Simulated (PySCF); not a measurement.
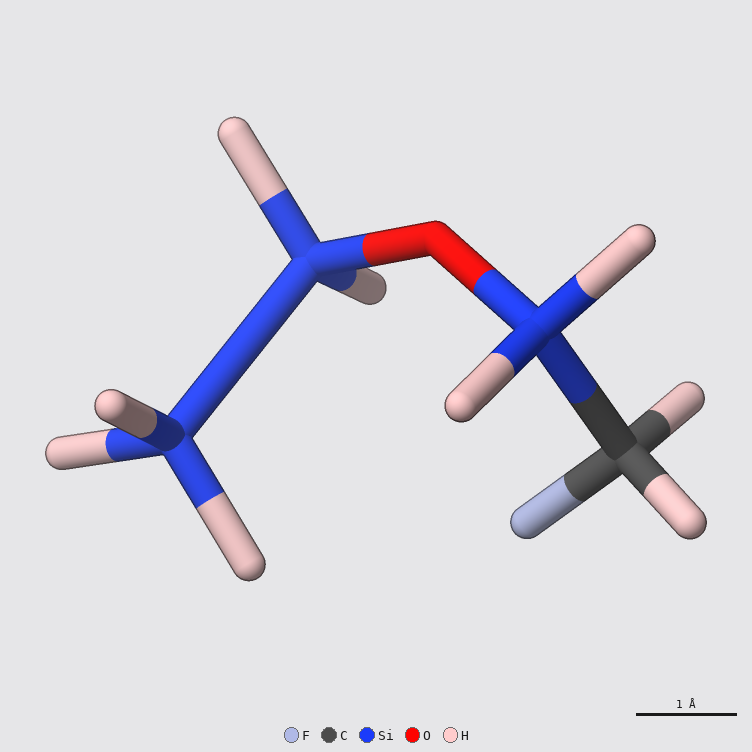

Rendered structure (stick style).

The geometry was computed by an optimisation with PBE0-D3(BJ)/def2-SVP. No frequency run is at hand to confirm it as a minimum.

Description:

It has 15 atoms: 1 carbon, 9 hydrogen, 1 fluorine, 1 oxygen and 3 silicon (CH9FOSi3). Its SMILES string is `FC[SiH2]O[SiH2][SiH3]`. It has no ring. Among its groups: C–F bond, Si–H bond, Si–O bond. The point group is C1. Coordination: 1 C tetrahedral; 3 Si tetrahedral; 1 O bent.

Run time: the PBE0-D3(BJ)/def2-SVP geometry optimisation behind this (15 atoms in its input) took 2.1 min (wall time) on one thread (processor not recorded).
